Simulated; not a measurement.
**Single-point calculation of Mo2N**

System: Mo2N (slab, 6 atoms in the cell).
Method: DFT PBE+D3(BJ), scalar-relativistic, plane waves, PAW, PAW set soft_1, no spin polarisation.

Figures and captions count atoms from 1; the log counts them from 0 in places.

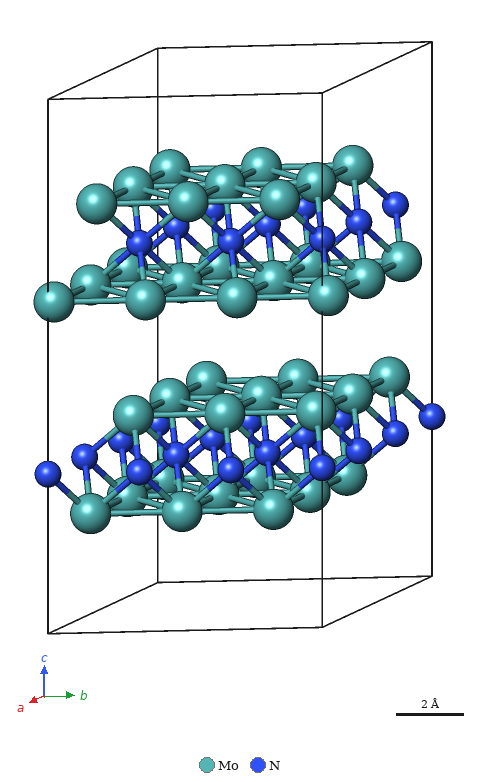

**Figure 1.** The structure (ball-and-stick view of the 3 × 3 repeat of the cell, with the vacuum cut short, seen slightly off an axis).

### Results in brief

| quantity | value |
| --- | --- |
| outcome | converged |
| electrons treated | 66 |
| free energy | −20590.8451 eV |
| work function, top face | 5.15 eV |
| work function, bottom face | 5.15 eV |
| Fermi energy | 7.083 eV |
| gap on the k-point mesh | none (metallic) |
| work function (upper face) | 5.15 eV |
| largest force (length of the vector) | 1.084 eV/Å |
| hardware | 2 threads of Arm Neoverse N1, 98 GiB of memory available, shared host |
| wall time | 51 s (CPU time 1.7 min) |
| peak memory | 0.56 GiB |

### Input file
```yaml
crystal:
  lattice:
    - [2.7716717729, 0.0, 0.0]
    - [-1.3858358865, 2.4003381663, 0.0]
    - [0.0, 0.0, 23.141747584]
  atoms:
    - { symbol: Mo, position: [0.3333333333, 0.6666666667, 0.3163492198] }
    - { symbol: Mo, position: [0.6666666667, 0.3333333333, 0.1944537673] }
    - { symbol: "N", position: [0.0, 0.0, 0.2554014935] }
    - { symbol: Mo, position: [0.5, 1.3333333333, 0.6024500757] }
    - { symbol: Mo, position: [0.8333333333, 1.0, 0.4805546233] }
    - { symbol: "N", position: [0.1666666667, 0.6666666667, 0.5415023495] }
basis:
  ecutwfc: 420
kpoints:
  mp_grid: { grid: [12, 12, 1] }
hamiltonian:
  xc: pbe
  pseudopotentials: { kind: paw, paw: { folder: soft_1 } }
  dispersion: d3bj
scf:
  occupations: { method: gaussian, width: 0.1 }
output:
  forces: true
  eigenvalues: true
efield:
  axis: 3
  dipole_correction: true
  ramp_width: 0.04
```

Command:
```bash
dft run input.yaml --threads 2 --pin off --max-ram 6144MiB --backend cpu --events-out ev --progress --plain --runs-dir out
```

### The program's output
```
Engine: dft, aarch64-unknown-linux-gnu
Pseudopotentials: kind: paw
Pseudopotential: Mo, paw, valence charge 14, recommended cutoff 420 eV (normal), [file]
Pseudopotential: N, paw, valence charge 5, recommended cutoff 420 eV (normal), [file]
Functional definition: PBE
  parameter kappa = 0.804
  parameter beta = 0.06672455060314922
  exchange = pbe_x(kappa = kappa, mu = beta*pi^2/3)
  correlation = pbe_c(beta = beta)
Crystal: 6 atoms, lattice volume = 153.961 Å³
Basis set: ecut = 420 eV, 3017 PW (Γ), exchange–correlation on 40×40×320 points (8 copies of the dense FFT grid, shifted against one another)
Bands: 40, of which v1, the nominal top of the filled ones, is band 33 counted from 1 (32 counted from 0)
Symmetry: 1 space group operations
k-points: 74 of 144 (time reversal used)
Non-local potential: Mo, projectors of the file, l = 0: 3, l = 1: 2, l = 2: 2, l = 3: 1
Non-local potential: N, projectors of the file, l = 0: 2, l = 1: 2, l = 2: 1
PAW form: soft (Blöchl's): semilocal exchange-correlation on the pseudo side does not see the compensation charge
PAW one-centre angular grid: Mo, 590 points (default); XC on 64 Gauss nodes
PAW one-centre angular grid: N, 110 points (default); XC on 64 Gauss nodes
Initial density: superposition of atomic densities (neutral atoms: chi_scale 0, normalization atom)
Initial wavefunctions: pseudopotential atomic-orbital guess
Functional: x = pbe(κ = 0.804, μ = 0.2195149727645171), c = pbe(β = 0.06672455060314922)
SCF iter   1: F=—  HF=-20598.187793 eV  |F-HF|=—  |Δ(HF+E_count)|=         —  Δρ=1.23e-1  dr2=3.11e1  ethr=3.10e-3  p=-0.000 e·Å  D=-2.12e-6 V/Å  ΔV_dip=0.00 eV  dr2_dipole=1.76e-7  V_vac-E_F(+/−)=5.83/5.83 eV  ⟨swp⟩=7.9  Hψ=14638  notcnv=0
efield: sawtooth ramp at fractional position 0.8785 (placed from the atoms, in the widest stretch of the axis that holds none; the zero of the levels goes with the place), width 0.0400; the density the first Hamiltonian is built on has a dipole p = -0.000 e·Å; the dipole correction subtracts the counter field D = -2.12e-6 V/Å, which shifts the + side's vacuum level by +0.00 eV against the − side's; the planar-averaged density in the ramp window peaks in size at 2.9e-6 e/Å³
preconditioner: auto → LDOS  [metal: Δε(μ)=0.031 eV  Ē_g=7.853 eV  σ=0.100 eV  W_gap=0.17  n_scr=16 (ndim 8)  ℏωp=17.4 eV  f_vac=0.420  D(μ)=4.04/eV (n_scr^D=16)  β→1.0]
SCF iter   2: F=—  HF=-20593.069560 eV  |F-HF|=—  |Δ(HF+E_count)|=    5.12e0  Δρ=8.41e-2  dr2=2.42e1  ethr=3.10e-3  p=-0.002 e·Å  D=-2.02e-3 V/Å  ΔV_dip=0.05 eV  dr2_dipole=2.32e-3  V_vac-E_F(+/−)=5.94/5.89 eV  ⟨swp⟩=4.0  Hψ=8219  notcnv=0  defer=170
SCF iter   3: F=—  HF=-20590.922104 eV  |F-HF|=—  |Δ(HF+E_count)|=    2.15e0  Δρ=1.37e-2  dr2=9.39e-1  ethr=3.10e-3  p=-0.001 e·Å  D=-7.45e-4 V/Å  ΔV_dip=0.02 eV  dr2_dipole=1.61e-4  V_vac-E_F(+/−)=5.49/5.47 eV  ⟨swp⟩=3.4  Hψ=6709  notcnv=0  defer=122
SCF iter   4: F=—  HF=-20590.871640 eV  |F-HF|=—  |Δ(HF+E_count)|=   5.05e-2  Δρ=6.76e-3  dr2=1.58e-1  ethr=1.42e-3  p=0.000 e·Å  D=6.79e-5 V/Å  ΔV_dip=-0.00 eV  dr2_dipole=5.10e-5  V_vac-E_F(+/−)=5.28/5.28 eV  ⟨swp⟩=2.5  Hψ=5386  notcnv=0  defer=133
SCF iter   5: F=—  HF=-20590.846998 eV  |F-HF|=—  |Δ(HF+E_count)|=   2.46e-2  Δρ=2.17e-3  dr2=2.11e-2  ethr=2.39e-4  p=-0.000 e·Å  D=-5.41e-6 V/Å  ΔV_dip=0.00 eV  dr2_dipole=2.84e-5  V_vac-E_F(+/−)=5.23/5.23 eV  ⟨swp⟩=2.6  Hψ=5052  notcnv=0  defer=133
SCF iter   6: F=—  HF=-20590.845090 eV  |F-HF|=—  |Δ(HF+E_count)|=   1.91e-3  Δρ=5.72e-4  dr2=2.33e-3  ethr=3.19e-5  p=0.000 e·Å  D=4.92e-5 V/Å  ΔV_dip=-0.00 eV  dr2_dipole=2.19e-6  V_vac-E_F(+/−)=5.18/5.19 eV  ⟨swp⟩=2.3  Hψ=4162  notcnv=0  defer=133
SCF iter   7: F=—  HF=-20590.845146 eV  |F-HF|=—  |Δ(HF+E_count)|=   5.63e-5  Δρ=2.36e-4  dr2=3.29e-4  ethr=3.53e-6  p=0.000 e·Å  D=3.52e-5 V/Å  ΔV_dip=-0.00 eV  dr2_dipole=1.06e-7  V_vac-E_F(+/−)=5.16/5.16 eV  ⟨swp⟩=2.4  Hψ=4601  notcnv=0  defer=133
SCF iter   8: F=—  HF=-20590.845143 eV  |F-HF|=—  |Δ(HF+E_count)|=   2.67e-6  Δρ=6.45e-5  dr2=1.23e-5  ethr=4.99e-7  p=0.000 e·Å  D=2.22e-5 V/Å  ΔV_dip=-0.00 eV  dr2_dipole=1.38e-7  V_vac-E_F(+/−)=5.16/5.16 eV  ⟨swp⟩=1.9  Hψ=3631  notcnv=0  defer=133
SCF iter   9: F=—  HF=-20590.845145 eV  |F-HF|=—  |Δ(HF+E_count)|=   2.01e-6  Δρ=1.87e-5  dr2=2.23e-6  ethr=1.87e-8  p=0.000 e·Å  D=9.54e-6 V/Å  ΔV_dip=-0.00 eV  dr2_dipole=3.66e-8  V_vac-E_F(+/−)=5.15/5.15 eV  ⟨swp⟩=2.9  Hψ=5665  notcnv=0  defer=133
SCF iter  10: F=—  HF=-20590.845145 eV  |F-HF|=—  |Δ(HF+E_count)|=   9.18e-8  Δρ=6.87e-6  dr2=2.47e-7  ethr=3.38e-9  p=0.000 e·Å  D=3.49e-6 V/Å  ΔV_dip=-0.00 eV  dr2_dipole=2.31e-10  V_vac-E_F(+/−)=5.15/5.15 eV  ⟨swp⟩=2.6  Hψ=4334  notcnv=0  defer=133
SCF iter  11: F=-20590.845145 eV  HF=-20590.845145 eV  |F-HF|=9.86e-9  |Δ(HF+E_count)|=   1.09e-8  Δρ=2.61e-6  dr2=1.60e-8  ethr=1.52e-10  p=0.000 e·Å  D=5.31e-7 V/Å  ΔV_dip=-0.00 eV  dr2_dipole=1.52e-11  V_vac-E_F(+/−)=5.15/5.15 eV  ⟨swp⟩=14.4  Hψ=15624  notcnv=0
SCF 1 converged in 11 iterations: F = -20590.845145 eV  dr2 = 1.60e-8
  greatest PAW one-centre occupation: 0.999 electrons in one spin orbital (limit 2), on the Mo atom at site 3 (counted from 0), in its partial waves of l = 0
```

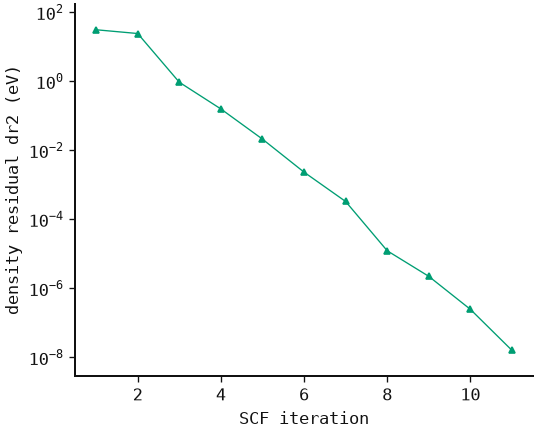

**Figure 2.** Convergence of the self-consistent field: density residual dr2 against the SCF iteration. The residual falls at every step.

```
SCF converged after 11 iterations
Free energy (F): -20590.845145 eV
Harris-Foulkes:  -20590.845145 eV  (|F-HF|=9.86e-9)
Internal energy: -20590.825474 eV  (E = F + TS)
E sigma→0 (E₀):  -20590.835310 eV
Entropy (-TS):   -0.019671 eV (-3.279 meV/atom)
Fermi energy:    7.082673 eV
Dipole field:    D = -0.000005 V/Å  (p = -0.000005 e·Å, saw-weighted, corrected)
Work function:   Φ+ = 5.1499 eV   Φ− = 5.1498 eV
Levels:          The Fermi level and band energies are counted from a zero that moves with the ramp; work functions are not
--- Per-component energies (eV) ---
  E_band       = -1051.039528
  E_kinetic    = 1944.326996
  E_local      = -54431.145600  (includes V_loc(G=0)·N_el)
  E_nonlocal   = 666.130324
  E_hartree    = 26236.368023
  E_xc         = -819.665180
  E_vxc        = -1024.142941  (∫ρ·V_xc dr)
  E_paw        = -13103.449180  (= ΣΔE_a)
  E_vpaw       = -678.948255  (= ΣTr[D̂ρ^β])
  E_aug_tail   = 0.002009  (compensation charges beyond the density's cutoff)
  E_efield     = 0.000000  (sawtooth field / dipole correction)
  E_vefield    = 0.000000  (∫n·V_field dr)
  E_ewald      = 18918.981534
  E_disp       = -2.374400  (pairwise vdW)
  E_smearing   = -0.019671  (= −TS)
  E_closure    = -0.000000  (closes the sum)
  Σ components = -20590.845145   (vs F -20590.845145, Δ=0.00e0)
--- Forces (eV/Å), atoms counted from 1 ---
  atom   1  Mo    -0.06016729    -0.01604387     1.08233172
  atom   2  Mo     0.00097553    -0.00063390     0.04671697
  atom   3  N      0.00695054    -0.01190611     0.01866884
  atom   4  Mo    -0.00097574     0.00063446    -0.04671670
  atom   5  Mo     0.06016711     0.01604387    -1.08233261
  atom   6  N     -0.00694902     0.01190645    -0.01865509
  max |Σ_I F_I| component: 1.31e-5 eV/Å
--- Band table (eV; the first three rows and the last of 74) ---
  k-point 0: bands = ["-54.4753", "-54.4749", "-54.4411", "-54.4410", "-28.9080", "-28.9020", "-28.5814", "-28.5755", "-27.8333", "-27.8333", "-27.8310", "-27.8306", "-27.8065", "-27.8065", "-27.8056", "-27.8056", "-9.8823", "-9.8765", "-0.7598", "-0.7205", "2.5540", "2.5546", "2.5546", "2.5564", "2.8738", "2.9207", "4.5172", "5.9042", "5.9058", "5.9077", "5.9092", "6.1236", "6.1248", "6.4845", "6.5260", "7.5281", "7.5324", "7.5389", "7.5416", "8.1546"]
  k-point 1: bands = ["-54.4623", "-54.4619", "-54.4287", "-54.4286", "-28.8887", "-28.8829", "-28.5711", "-28.5655", "-27.9205", "-27.9204", "-27.8929", "-27.8929", "-27.8526", "-27.8525", "-27.8243", "-27.8243", "-9.8116", "-9.8066", "-0.5736", "-0.5393", "2.1685", "2.2015", "2.5599", "2.5606", "3.0930", "3.1405", "4.6082", "5.3488", "5.3538", "6.1414", "6.1425", "6.1426", "6.1466", "6.5505", "6.5784", "7.2164", "7.3499", "7.4227", "7.4328", "8.2719"]
  k-point 2: bands = ["-54.4265", "-54.4261", "-54.3947", "-54.3946", "-28.8363", "-28.8313", "-28.5439", "-28.5388", "-28.1570", "-28.1569", "-28.1243", "-28.1241", "-27.9083", "-27.9081", "-27.8745", "-27.8745", "-9.6238", "-9.6206", "-0.1480", "-0.1281", "1.3269", "1.3753", "2.5255", "2.5258", "3.5317", "3.5978", "4.6349", "4.8071", "4.8623", "5.7636", "5.8887", "6.4032", "6.7225", "6.8227", "6.8237", "7.0887", "7.3081", "7.4817", "7.4948", "8.4839"]
  k-point 73: bands = ["-54.2765", "-54.2762", "-54.2537", "-54.2537", "-29.1011", "-29.1000", "-29.0340", "-29.0338", "-28.5469", "-28.5433", "-28.4518", "-28.4487", "-28.1274", "-28.1269", "-28.0775", "-28.0774", "-8.9123", "-8.9110", "-1.1574", "-1.1401", "-0.1073", "-0.0959", "1.9596", "1.9644", "2.4482", "2.4621", "4.9657", "5.0860", "6.0763", "6.4601", "7.3164", "7.5799", "7.9555", "8.0847", "8.1408", "8.3592", "9.1217", "9.7627", "10.2533", "10.2886"]
```

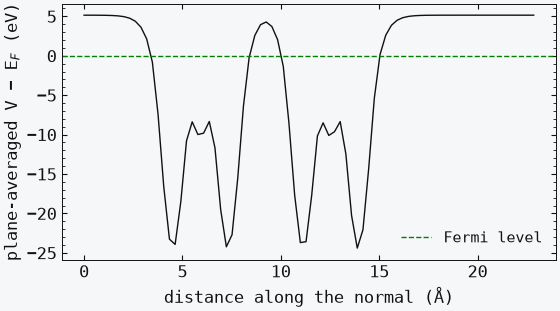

**Figure 3.** Plane average of the electrostatic potential energy of an electron across the cell, from the Fermi level. The vacuum level lies 5.15 eV above the Fermi level.

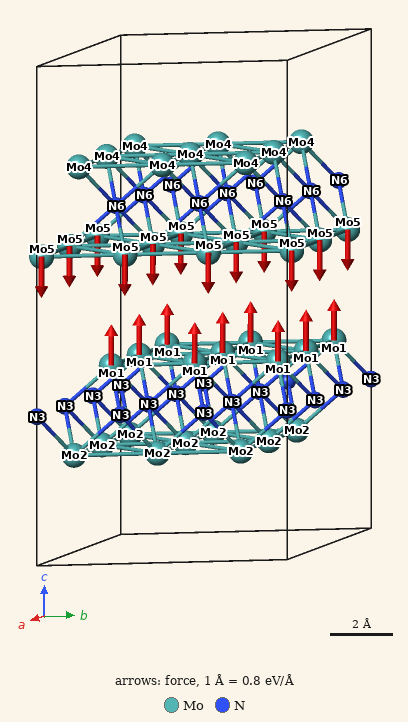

**Figure 4.** Forces on the atoms as red arrows (ball-and-stick view of the 3 × 3 repeat of the cell, with the vacuum cut short, seen slightly off an axis; atoms are numbered from 1 in the order of the input); the smallest are left out. The largest act on Mo1, Mo5 (1.08 eV/Å). The geometry is not a stationary point of this energy.
